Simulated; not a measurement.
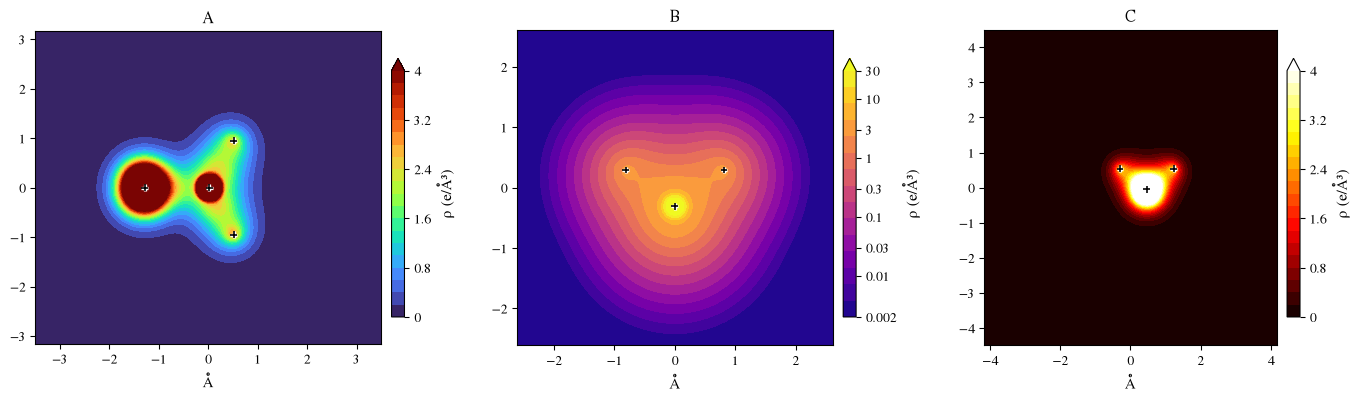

The electron density of 3 systems, each on a plane through atoms (crosses mark nuclei in the plane).

Level of theory: RKS PBE0-D4/def2-TZVPPD.

System 1: Cl···CH2F···Br (charge −1), the plane of atoms F3, C2 and H5. A transition-state structure; geometry: PBE0-D4/def2-TZVPD.

```xyz
6

Cl   -1.0394   -2.1062    0.4145
C    -0.0097    0.0130   -0.0670
F    -0.2995    0.0641   -1.3411
Br    1.1967    2.1319    0.1608
H     0.8921   -0.4942    0.2130
H    -0.7403    0.3915    0.6198
```

System 2: H2O···COS (SMILES O.O=C=S), the plane of atoms H2, O1 and H3. Geometry: PBE0-D4/def2-TZVP.

```json
{"atom": "O", "x (Å)": "-0.0870", "y (Å)": "-0.2606", "z (Å)": "-1.5141"}
{"atom": "H", "x (Å)": "-0.5544", "y (Å)": "0.0201", "z (Å)": "-2.3034"}
{"atom": "H", "x (Å)": "0.4665", "y (Å)": "0.4843", "z (Å)": "-1.2675"}
{"atom": "O", "x (Å)": "0.7956", "y (Å)": "0.8286", "z (Å)": "1.1597"}
{"atom": "C", "x (Å)": "0.1333", "y (Å)": "0.0108", "z (Å)": "1.6347"}
{"atom": "S", "x (Å)": "-0.7540", "y (Å)": "-1.0834", "z (Å)": "2.2908"}
```

System 3: NH3, the plane of atoms H2, N1 and H4. Geometry: PBE0-D4/def2-TZVP.

```xyz
4

N     0.0950   -0.1475   -2.1753
H    -0.7296    0.3953   -1.9504
H     0.0704   -0.9785   -1.5974
H     0.8974    0.3953   -1.8809
```

Which map belongs to which system?

Answer. Panel A is system 1, Cl···CH2F···Br: the plane holds C, F and H. C–F (1.31 Å): ρ at the midpoint is about 2.5 e/Å³. Panel B is system 3, NH3: the plane holds N and H. N–H (1.01 Å): ρ is about 2.9 e/Å³ halfway. Panel C is system 2, H2O···COS: the plane holds O and H.

Cost: 3 timed runs behind this (PBE0-D4/def2-TZVPPD; inputs of 4 to 6 atoms) needed 0.25 to 3.3 s of wall time each, on 4 threads of various AMD EPYC and Arm Neoverse processors. Launch command: `dft run in.yaml --threads 4 --pin off --events-out ev --progress --plain --max-ram 9574MiB`. The hosts were shared with other jobs. The program was a development build.
